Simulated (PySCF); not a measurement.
# CH₇BFP: NMR shifts and electronic excitations at several levels of theory

How much do the NMR shifts and electronic excitations of CH₇BFP (`FC[BH2-][PH3+]`) depend on the level of theory, and what does each level cost?

Programs: PySCF 2.14.0, with density-fitted response routines of our own. Each step states its level of theory. These are calculated values for one molecule in the gas phase, unless marked as measured. Atoms are numbered from 0 throughout.

## 1. The starting structure

11 atoms, charge 0, multiplicity 1; geometry from: GFN2-xTB. The atoms were then displaced at random by about 0.01 Å, so the start is not that level's minimum.

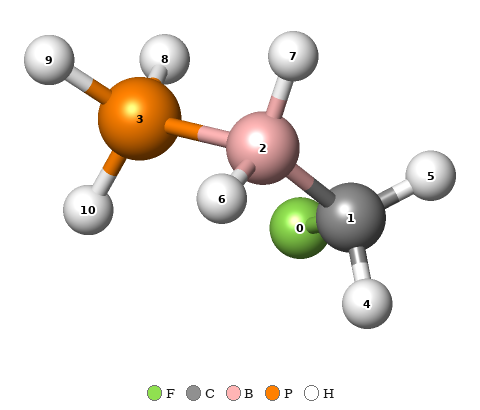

The starting geometry (fluorine green, carbon grey, boron pink, phosphorus orange, hydrogen white), atoms numbered.

## 2. Optimising the geometry at PBE0-D3(BJ)/def2-SVP

The job: settings as JSON, then the geometry in Å.

```
{"job": {"xc": "PBE0", "basis": "def2-SVP", "d3": "d3bj", "grid": 1, "shake": 0.01, "kind": "geom"}, "charge": 0, "multiplicity": 1}
F     -0.421350    -1.653620    -0.063150
C     -1.315270    -0.557920     0.253260
B     -0.446980     0.829320     0.168830
P      1.340010     0.132330    -0.302100
H     -2.130480    -0.629020    -0.475000
H     -1.708340    -0.790250     1.241850
H     -0.733050     1.569330    -0.700430
H     -0.274040     1.396090     1.215030
H      1.923620    -0.762250     0.562960
H      2.360930     1.010340    -0.448190
H      1.443070    -0.570180    -1.468740
```

Started as:

```sh
> OMP_NUM_THREADS=1 python probes_run.py task.json out
```

One launch serves the whole session: the jobs run in the order shown.

The program printed:

```text
step   0  E = -507.78477914  max force = 0.034807
step   1  E = -507.79109708  max force = 0.008039
step   2  E = -507.79150080  max force = 0.001737
step   3  E = -507.79152564  max force = 0.000640
step   4  E = -507.79153851  max force = 0.000509
step   5  E = -507.79156304  max force = 0.002020
step   6  E = -507.79168646  max force = 0.006578
step   7  E = -507.78964315  max force = 0.017487
step   8  E = -507.79184513  max force = 0.012742
step   9  E = -507.79218351  max force = 0.009639
step  10  E = -507.79271849  max force = 0.007076
step  11  E = -507.79301367  max force = 0.008639
step  12  E = -507.79399867  max force = 0.001858
step  13  E = -507.79407749  max force = 0.001094
step  14  E = -507.79410099  max force = 0.000585
step  15  E = -507.79411535  max force = 0.000295
optimisation converged
```

Run time: 44 s. Hardware: 1 thread of Arm Neoverse V2, shared host; peak memory 0.4 GiB.

Step by step: (the energy doesn't fall at every step)

```tsv
step	energy from step 0 (eV)	largest force component (eV/Å)
0	0.0000	1.7898
1	-0.1719	0.4134
2	-0.1829	0.0893
3	-0.1836	0.0329
4	-0.1839	0.0262
5	-0.1846	0.1039
6	-0.1880	0.3383
7	-0.1324	0.8992
8	-0.1923	0.6552
9	-0.2015	0.4957
10	-0.2160	0.3639
11	-0.2241	0.4442
12	-0.2509	0.0955
13	-0.2530	0.0563
14	-0.2537	0.0301
15	-0.2541	0.0152
```

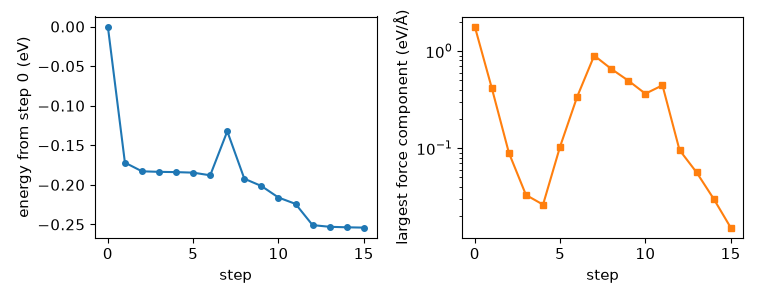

Energy and largest force along the relaxation.

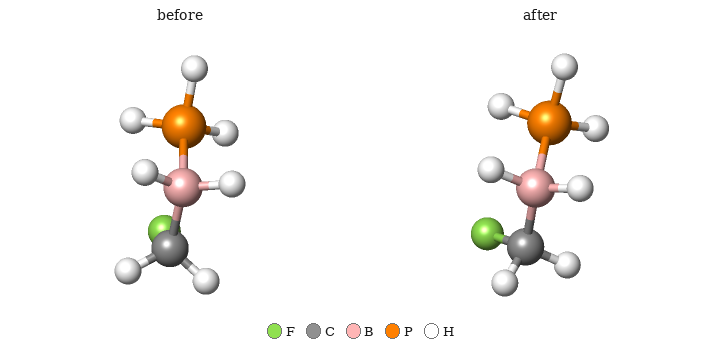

Before and after, at one scale.

Close pairs (by a distance rule), those that changed most:

```tsv
bond	before (Å)	after (Å)	change (Å)
P3–H9	1.354	1.414	+0.060
F0–C1	1.449	1.402	-0.047
P3–H10	1.366	1.413	+0.047
B2–H6	1.177	1.224	+0.047
P3–H8	1.374	1.418	+0.044
B2–P3	1.975	1.943	-0.032
C1–B2	1.639	1.609	-0.030
B2–H7	1.202	1.222	+0.020
```

The end geometry stands in the next job.

```tsv
at the end point	value
point group (found at 0.08 Å tolerance)	C1
rotational constants (GHz, main isotopes)	9.993, 3.366, 2.760
dipole moment (D)	3.67
```

## 3. Nuclear shieldings: PBE0/6-31G*

The job: settings as JSON, then the geometry in Å.

```
{"job": {"kind": "nmr", "xc": "PBE0", "basis": "6-31G*", "pop": true}, "charge": 0, "multiplicity": 1}
F     -0.826156    -1.593298    -0.761539
C     -1.287537    -0.682750     0.199079
B     -0.494463     0.710934     0.069869
P      1.377030     0.235536    -0.145282
H     -2.369748    -0.540002     0.035305
H     -1.171417    -1.169178     1.184760
H     -0.693840     1.323440    -0.970534
H     -0.520792     1.429341     1.058656
H      1.994986    -0.599541     0.819846
H      2.294289     1.311647    -0.170102
H      1.735084    -0.442296    -1.332197
```

Level: GIAO PBE0/6-31G* NMR shielding, non-relativistic, gas phase.

The program printed:

```text
coarse grid: 9224 points
cycle   1  E = -507.9440201803  dE =  1.395e-01  |g| = 5.220e-01  |ddm| = 2.659e+00
cycle   2  E = -507.9342765444  dE =  9.744e-03  |g| = 6.215e-01  |ddm| = 1.302e+00
cycle   3  E = -508.0100961689  dE = -7.582e-02  |g| = 6.528e-02  |ddm| = 6.835e-01
cycle   4  E = -508.0109926446  dE = -8.965e-04  |g| = 2.546e-02  |ddm| = 9.562e-02
cycle   5  E = -508.0111564197  dE = -1.638e-04  |g| = 3.674e-03  |ddm| = 2.705e-02
cycle   6  E = -508.0111593808  dE = -2.961e-06  |g| = 1.266e-03  |ddm| = 5.280e-03
final grid: 83552 points
cycle   7  E = -507.9873681006  dE = -1.517e-05  |g| = 8.080e-03  |ddm| = 1.744e-02
cycle   8  E = -507.9873583438  dE =  9.757e-06  |g| = 1.085e-02  |ddm| = 1.608e-02
cycle   9  E = -507.9873842760  dE = -2.593e-05  |g| = 9.532e-04  |ddm| = 8.581e-03
cycle  10  E = -507.9873844604  dE = -1.844e-07  |g| = 1.199e-04  |ddm| = 1.062e-03
cycle  11  E = -507.9873844630  dE = -2.605e-09  |g| = 3.238e-05  |ddm| = 1.625e-04
cycle  12  E = -507.9873844633  dE = -2.798e-10  |g| = 9.678e-06  |ddm| = 4.874e-05
converged SCF energy = -507.9873844633

GIAO shielding tensors (ppm)
atom      isotropic    diamagn.    paramagn.     s11        s22        s33       span
  0 F      442.117     473.126     -31.009    389.519    461.399    475.433     85.914
  1 C      118.620     240.425    -121.805     72.911     97.785    185.165    112.254
  2 B      145.449     191.008     -45.559    133.329    144.248    158.769     25.441
  3 P      487.972     967.461    -479.489    459.569    468.918    535.429     75.860
  4 H       27.324      27.467      -0.143     23.410     27.195     31.367      7.957
  5 H       27.657      28.298      -0.641     23.227     27.787     31.956      8.730
  6 H       29.786      29.044       0.741     26.458     29.065     33.834      7.377
  7 H       30.322      28.781       1.541     27.205     29.611     34.150      6.945
  8 H       27.908      28.905      -0.998     24.319     24.988     34.416     10.097
  9 H       28.091      28.605      -0.514     24.664     24.994     34.615      9.951
 10 H       27.672      28.924      -1.252     23.844     25.372     33.800      9.956
```

Wall time 5 s (1 thread of Arm Neoverse V2, shared host); peak memory 0.43 GiB.

The references, computed at this level on geometries of the same kind, shield at (ppm): 1H TMS 31.96, 13C TMS 194.1, 19F CFCl3 198.9, 31P H3PO4 376.2, 11B BF3·OEt2 112.3. Their shielding less the atom's gives the shift. The references are single molecules in the gas phase, so shifts against H2O, NH3, PH3, H3PO4 or CFCl3 are not on the usual liquid scales and can be off by tens of ppm. Atoms listed in one row are averaged.

```tsv
atoms	environment	σ (ppm)	δ (ppm)
C1	sp3 CH2 bonded to B and F	118.6	75.5
H4, H5	hydrogen on an sp3 CH2 bonded to B and F	27.49	4.47
H8, H9, H10	hydrogen on a phosphorus bonded to B	27.89	4.07
H6, H7	hydrogen on a boron bonded to C, P	30.05	1.91
F0	fluorine on an sp3 carbon	442.1	-243.2
B2	boron bonded to C, P, 2 H	145.4	-33.2
P3	phosphorus bonded to B, 3 H	488.0	-111.7
```

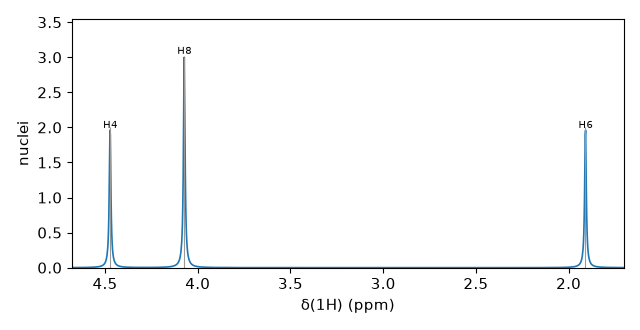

1H lines at the computed shifts, without couplings. Lines are broadened to a width of 0.01 ppm (Lorentzian).

Charges from the same density, by scheme (e):

```tsv
atoms	Mulliken	IAO	Hirshfeld	ESP fit
F0	-0.37	-0.34	-0.15	-0.24
C1	-0.07	-0.07	-0.04	-0.01
B2	-0.19	-0.44	-0.10	0.04
P3	0.14	0.58	0.30	0.32
```

Mulliken charges:

```tsv
atom	value (e)
F0	-0.37
C1	-0.07
B2	-0.19
P3	0.14
H4	0.16
H5	0.13
H6	-0.01
H7	-0.02
H8	0.06
H9	0.07
H10	0.09
```

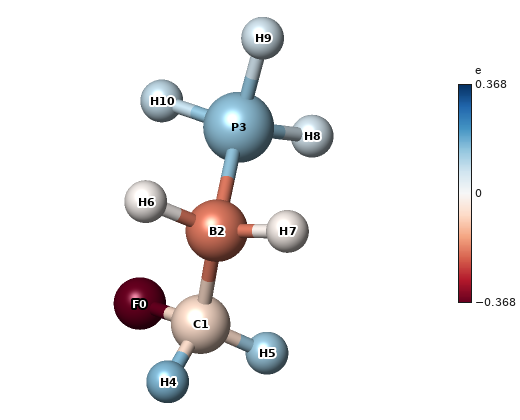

Mulliken charges, as colours on the atoms.

Mayer bond orders: F0–C1 0.82, C1–B2 0.98, B2–P3 0.78.

## 4. Nuclear shieldings: PBE0/6-311+G(2d,p)

Same as in step 3 but for these lines:

```diff
@@ -1,2 +1,2 @@
-{"job": {"kind": "nmr", "xc": "PBE0", "basis": "6-31G*", "pop": true}, "charge": 0, "multiplicity": 1}
+{"job": {"kind": "nmr", "xc": "PBE0", "basis": "6-311+G(2d,p)", "pop": true}, "charge": 0, "multiplicity": 1}
 F     -0.826156    -1.593298    -0.761539
```

With the program's defaults for keys left out, this is: GIAO PBE0/6-311+G(2d,p) NMR shielding, non-relativistic, gas phase.

The program printed:

```text
coarse grid: 9224 points
cycle   1  E = -508.0165571279  dE =  1.228e-01  |g| = 5.282e-01  |ddm| = 2.362e+00
cycle   2  E = -507.9937032858  dE =  2.285e-02  |g| = 6.731e-01  |ddm| = 1.099e+00
cycle   3  E = -508.0787526762  dE = -8.505e-02  |g| = 8.571e-02  |ddm| = 6.153e-01
cycle   4  E = -508.0798909513  dE = -1.138e-03  |g| = 3.375e-02  |ddm| = 8.220e-02
cycle   5  E = -508.0801673473  dE = -2.764e-04  |g| = 5.510e-03  |ddm| = 2.920e-02
cycle   6  E = -508.0801728315  dE = -5.484e-06  |g| = 1.982e-03  |ddm| = 5.721e-03
final grid: 83552 points
cycle   7  E = -508.0851581073  dE = -3.773e-05  |g| = 7.906e-03  |ddm| = 2.746e-02
cycle   8  E = -508.0851507401  dE =  7.367e-06  |g| = 9.809e-03  |ddm| = 1.249e-02
cycle   9  E = -508.0851731445  dE = -2.240e-05  |g| = 1.175e-03  |ddm| = 6.749e-03
cycle  10  E = -508.0851733295  dE = -1.850e-07  |g| = 3.229e-04  |ddm| = 8.235e-04
cycle  11  E = -508.0851733453  dE = -1.573e-08  |g| = 5.187e-05  |ddm| = 2.297e-04
cycle  12  E = -508.0851733458  dE = -5.128e-10  |g| = 1.393e-05  |ddm| = 4.848e-05
converged SCF energy = -508.0851733458

GIAO shielding tensors (ppm)
atom      isotropic    diamagn.    paramagn.     s11        s22        s33       span
  0 F      432.893     464.104     -31.211    378.879    452.530    467.270     88.391
  1 C      105.159     242.455    -137.296     53.254     82.185    180.037    126.783
  2 B      140.040     187.954     -47.914    128.874    138.077    153.169     24.295
  3 P      444.106     967.166    -523.059    409.748    420.564    502.006     92.258
  4 H       26.797      28.713      -1.916     22.916     26.788     30.687      7.771
  5 H       27.212      29.471      -2.258     22.760     27.235     31.641      8.881
  6 H       29.369      28.643       0.726     26.200     28.708     33.200      7.000
  7 H       29.716      28.744       0.972     26.691     28.861     33.595      6.904
  8 H       27.226      28.833      -1.608     23.611     24.222     33.844     10.233
  9 H       27.273      28.308      -1.035     23.837     24.171     33.811      9.974
 10 H       26.944      28.741      -1.797     23.176     24.679     32.976      9.800
```

It took 12 s on 1 thread of Arm Neoverse V2, shared host; peak memory 0.66 GiB.

Key values: δ C1 81.3, F0 -258.1, B2 -37.6, P3 -147.1, H4 4.51, H8 4.36 ppm (means over like atoms).

## 5. NMR shieldings: PBE0/def2-SVP

Same as in step 4 but for these lines:

```diff
@@ -1,2 +1,2 @@
-{"job": {"kind": "nmr", "xc": "PBE0", "basis": "6-311+G(2d,p)", "pop": true}, "charge": 0, "multiplicity": 1}
+{"job": {"kind": "nmr", "xc": "PBE0", "basis": "def2-SVP", "pop": true}, "charge": 0, "multiplicity": 1}
 F     -0.826156    -1.593298    -0.761539
```

Method: GIAO PBE0/def2-SVP NMR shielding, non-relativistic, gas phase.

The program printed:

```text
coarse grid: 9224 points
cycle   1  E = -507.6639909059  dE =  1.086e-01  |g| = 5.020e-01  |ddm| = 2.963e+00
cycle   2  E = -507.6556809192  dE =  8.310e-03  |g| = 5.914e-01  |ddm| = 1.400e+00
cycle   3  E = -507.7252478760  dE = -6.957e-02  |g| = 6.308e-02  |ddm| = 7.424e-01
cycle   4  E = -507.7260330082  dE = -7.851e-04  |g| = 2.605e-02  |ddm| = 9.306e-02
cycle   5  E = -507.7262110696  dE = -1.781e-04  |g| = 3.566e-03  |ddm| = 3.096e-02
cycle   6  E = -507.7262136540  dE = -2.584e-06  |g| = 1.215e-03  |ddm| = 4.948e-03
final grid: 83552 points
cycle   7  E = -507.7873636014  dE = -1.861e-05  |g| = 7.247e-03  |ddm| = 2.516e-02
cycle   8  E = -507.7873559896  dE =  7.612e-06  |g| = 9.549e-03  |ddm| = 1.499e-02
cycle   9  E = -507.7873768840  dE = -2.089e-05  |g| = 8.685e-04  |ddm| = 8.251e-03
cycle  10  E = -507.7873770248  dE = -1.408e-07  |g| = 1.384e-04  |ddm| = 1.159e-03
cycle  11  E = -507.7873770284  dE = -3.598e-09  |g| = 2.537e-05  |ddm| = 1.769e-04
cycle  12  E = -507.7873770286  dE = -1.622e-10  |g| = 9.002e-06  |ddm| = 4.832e-05
converged SCF energy = -507.7873770286

GIAO shielding tensors (ppm)
atom      isotropic    diamagn.    paramagn.     s11        s22        s33       span
  0 F      445.196     473.743     -28.546    382.672    466.082    486.835    104.163
  1 C      118.332     240.692    -122.361     70.388     95.768    188.839    118.450
  2 B      145.236     189.936     -44.700    132.991    143.410    159.307     26.316
  3 P      527.662     965.551    -437.889    499.278    507.761    575.949     76.671
  4 H       26.827      27.795      -0.968     22.963     26.629     30.888      7.925
  5 H       27.302      29.122      -1.820     22.805     27.344     31.758      8.953
  6 H       29.513      29.226       0.287     26.148     28.684     33.707      7.559
  7 H       29.872      29.096       0.776     26.746     28.941     33.929      7.183
  8 H       27.426      29.356      -1.931     23.720     24.372     34.185     10.465
  9 H       27.531      28.590      -1.058     23.950     24.288     34.356     10.406
 10 H       27.118      29.345      -2.228     23.074     24.702     33.577     10.503
```

Wall time 6 s (1 thread of Arm Neoverse V2, shared host); peak memory 0.48 GiB.

Key values: δ C1 75.4, F0 -230.6, B2 -34.6, P3 -141.8, H4 4.28, H8 3.98 ppm (means over like atoms).

## 6. Shielding tensors: PBE0/def2-TZVP

Same as in step 5 but for these lines:

```diff
@@ -1,2 +1,2 @@
-{"job": {"kind": "nmr", "xc": "PBE0", "basis": "def2-SVP", "pop": true}, "charge": 0, "multiplicity": 1}
+{"job": {"kind": "nmr", "xc": "PBE0", "basis": "def2-TZVP", "pop": true}, "charge": 0, "multiplicity": 1}
 F     -0.826156    -1.593298    -0.761539
```

Level: GIAO PBE0/def2-TZVP NMR shielding, non-relativistic, gas phase.

The program printed:

```text
coarse grid: 9224 points
cycle   1  E = -508.0357618544  dE =  1.295e-01  |g| = 5.241e-01  |ddm| = 2.175e+00
cycle   2  E = -508.0145133243  dE =  2.125e-02  |g| = 6.706e-01  |ddm| = 1.044e+00
cycle   3  E = -508.0988009392  dE = -8.429e-02  |g| = 7.736e-02  |ddm| = 5.792e-01
cycle   4  E = -508.0997757646  dE = -9.748e-04  |g| = 3.360e-02  |ddm| = 7.772e-02
cycle   5  E = -508.1000444888  dE = -2.687e-04  |g| = 5.274e-03  |ddm| = 2.692e-02
cycle   6  E = -508.1000495258  dE = -5.037e-06  |g| = 1.881e-03  |ddm| = 5.163e-03
final grid: 83552 points
cycle   7  E = -508.1010025537  dE = -4.187e-05  |g| = 8.083e-03  |ddm| = 3.285e-02
cycle   8  E = -508.1009949268  dE =  7.627e-06  |g| = 9.956e-03  |ddm| = 1.221e-02
cycle   9  E = -508.1010176893  dE = -2.276e-05  |g| = 1.226e-03  |ddm| = 6.644e-03
cycle  10  E = -508.1010178882  dE = -1.989e-07  |g| = 3.291e-04  |ddm| = 8.875e-04
cycle  11  E = -508.1010179050  dE = -1.676e-08  |g| = 5.238e-05  |ddm| = 2.438e-04
cycle  12  E = -508.1010179055  dE = -5.256e-10  |g| = 1.415e-05  |ddm| = 4.967e-05
converged SCF energy = -508.1010179055

GIAO shielding tensors (ppm)
atom      isotropic    diamagn.    paramagn.     s11        s22        s33       span
  0 F      434.090     469.698     -35.608    380.070    454.642    467.557     87.487
  1 C      104.300     238.923    -134.622     52.831     80.546    179.524    126.693
  2 B      140.638     190.477     -49.838    129.658    138.535    153.722     24.064
  3 P      427.099     965.919    -538.820    391.923    402.782    486.592     94.669
  4 H       26.770      28.290      -1.520     22.912     26.730     30.668      7.756
  5 H       27.211      28.955      -1.743     22.701     27.276     31.658      8.957
  6 H       29.363      29.367      -0.004     26.215     28.695     33.179      6.963
  7 H       29.690      29.214       0.477     26.702     28.807     33.563      6.861
  8 H       27.178      28.547      -1.369     23.669     24.211     33.653      9.984
  9 H       27.227      28.142      -0.915     23.852     24.195     33.635      9.783
 10 H       26.910      28.453      -1.543     23.182     24.733     32.814      9.633
```

Run time: 14 s. Hardware: 1 thread of Arm Neoverse V2, shared host; peak memory 0.73 GiB.

This run: δ C1 82.4, F0 -255.2, B2 -38.0, P3 -146.1, H4 4.49, H8 4.38 ppm (means over like atoms).

## 7. NMR shieldings: PBE0/cc-pVDZ

Same as in step 6 but for these lines:

```diff
@@ -1,2 +1,2 @@
-{"job": {"kind": "nmr", "xc": "PBE0", "basis": "def2-TZVP", "pop": true}, "charge": 0, "multiplicity": 1}
+{"job": {"kind": "nmr", "xc": "PBE0", "basis": "cc-pVDZ", "pop": true}, "charge": 0, "multiplicity": 1}
 F     -0.826156    -1.593298    -0.761539
```

Level: GIAO PBE0/cc-pVDZ NMR shielding, non-relativistic, gas phase.

The program printed:

```text
coarse grid: 9224 points
cycle   1  E = -507.9484465781  dE =  1.655e-01  |g| = 5.084e-01  |ddm| = 5.514e+00
cycle   2  E = -507.9381051964  dE =  1.034e-02  |g| = 6.051e-01  |ddm| = 1.930e+00
cycle   3  E = -508.0107250076  dE = -7.262e-02  |g| = 6.373e-02  |ddm| = 9.358e-01
cycle   4  E = -508.0115260270  dE = -8.010e-04  |g| = 2.689e-02  |ddm| = 1.499e-01
cycle   5  E = -508.0117156212  dE = -1.896e-04  |g| = 3.760e-03  |ddm| = 5.157e-02
cycle   6  E = -508.0117185126  dE = -2.891e-06  |g| = 1.332e-03  |ddm| = 8.122e-03
final grid: 83552 points
cycle   7  E = -508.0230365329  dE = -1.672e-05  |g| = 7.701e-03  |ddm| = 4.953e-02
cycle   8  E = -508.0230273624  dE =  9.171e-06  |g| = 1.028e-02  |ddm| = 2.905e-02
cycle   9  E = -508.0230516179  dE = -2.426e-05  |g| = 9.262e-04  |ddm| = 1.550e-02
cycle  10  E = -508.0230517785  dE = -1.607e-07  |g| = 1.648e-04  |ddm| = 1.702e-03
cycle  11  E = -508.0230517834  dE = -4.896e-09  |g| = 2.526e-05  |ddm| = 2.811e-04
cycle  12  E = -508.0230517836  dE = -1.619e-10  |g| = 9.436e-06  |ddm| = 7.362e-05
converged SCF energy = -508.0230517836

GIAO shielding tensors (ppm)
atom      isotropic    diamagn.    paramagn.     s11        s22        s33       span
  0 F      442.901     473.659     -30.758    388.325    458.090    482.288     93.963
  1 C      119.539     239.663    -120.124     71.256     97.759    189.602    118.345
  2 B      145.455     193.711     -48.257    133.119    144.121    159.123     26.004
  3 P      523.162     967.650    -444.488    494.084    503.008    572.393     78.308
  4 H       26.642      27.863      -1.221     22.819     26.491     30.616      7.797
  5 H       27.082      29.064      -1.982     22.509     27.131     31.606      9.097
  6 H       29.317      29.787      -0.469     26.036     28.513     33.403      7.367
  7 H       29.713      29.596       0.118     26.677     28.816     33.646      6.969
  8 H       27.353      28.926      -1.572     23.563     24.276     34.221     10.659
  9 H       27.479      28.288      -0.809     23.906     24.221     34.308     10.402
 10 H       27.071      28.893      -1.823     23.036     24.603     33.573     10.536
```

It took 6.5 s on 1 thread of Arm Neoverse V2, shared host; peak memory 0.51 GiB.

In short: δ C1 77.2, F0 -242.0, B2 -31.6, P3 -133.8, H4 4.43, H8 3.99 ppm (means over like atoms).

## 8. Shielding tensors: PBE0/cc-pVTZ

Same as in step 7 but for these lines:

```diff
@@ -1,2 +1,2 @@
-{"job": {"kind": "nmr", "xc": "PBE0", "basis": "cc-pVDZ", "pop": true}, "charge": 0, "multiplicity": 1}
+{"job": {"kind": "nmr", "xc": "PBE0", "basis": "cc-pVTZ", "pop": true}, "charge": 0, "multiplicity": 1}
 F     -0.826156    -1.593298    -0.761539
```

Method: GIAO PBE0/cc-pVTZ NMR shielding, non-relativistic, gas phase.

The program printed:

```text
coarse grid: 9224 points
cycle   1  E = -508.0251755343  dE =  1.320e-01  |g| = 5.233e-01  |ddm| = 5.909e+00
cycle   2  E = -508.0067470068  dE =  1.843e-02  |g| = 6.628e-01  |ddm| = 1.893e+00
cycle   3  E = -508.0884047556  dE = -8.166e-02  |g| = 7.303e-02  |ddm| = 9.889e-01
cycle   4  E = -508.0892765846  dE = -8.718e-04  |g| = 3.354e-02  |ddm| = 1.584e-01
cycle   5  E = -508.0895414417  dE = -2.649e-04  |g| = 5.138e-03  |ddm| = 5.517e-02
cycle   6  E = -508.0895462127  dE = -4.771e-06  |g| = 1.767e-03  |ddm| = 9.988e-03
final grid: 83552 points
cycle   7  E = -508.0962864039  dE = -4.957e-05  |g| = 8.240e-03  |ddm| = 7.750e-02
cycle   8  E = -508.0962773531  dE =  9.051e-06  |g| = 1.065e-02  |ddm| = 2.827e-02
cycle   9  E = -508.0963020721  dE = -2.472e-05  |g| = 1.229e-03  |ddm| = 1.508e-02
cycle  10  E = -508.0963022835  dE = -2.114e-07  |g| = 3.029e-04  |ddm| = 1.765e-03
cycle  11  E = -508.0963022983  dE = -1.482e-08  |g| = 4.780e-05  |ddm| = 4.378e-04
cycle  12  E = -508.0963022988  dE = -4.848e-10  |g| = 1.432e-05  |ddm| = 9.026e-05
converged SCF energy = -508.0963022988

GIAO shielding tensors (ppm)
atom      isotropic    diamagn.    paramagn.     s11        s22        s33       span
  0 F      436.095     472.732     -36.637    381.120    454.522    472.642     91.522
  1 C      105.746     236.693    -130.946     54.913     82.452    179.875    124.962
  2 B      140.705     192.713     -52.008    129.324    139.192    153.600     24.276
  3 P      465.393     971.053    -505.660    434.156    443.617    518.405     84.249
  4 H       26.583      28.448      -1.864     22.741     26.498     30.511      7.770
  5 H       27.042      28.988      -1.947     22.515     27.074     31.536      9.021
  6 H       29.259      29.571      -0.312     26.051     28.539     33.186      7.135
  7 H       29.588      29.212       0.376     26.542     28.671     33.552      7.010
  8 H       27.180      28.609      -1.429     23.577     24.141     33.821     10.244
  9 H       27.236      28.057      -0.821     23.766     24.090     33.851     10.085
 10 H       26.890      28.547      -1.658     23.018     24.649     33.001      9.983
```

Wall time 20 s (1 thread of Arm Neoverse V2, shared host); peak memory 0.94 GiB.

Key values: δ C1 81.5, F0 -253.5, B2 -38.0, P3 -145.6, H4 4.48, H8 4.19 ppm (means over like atoms).

(Part 1 of 2 ends here.)
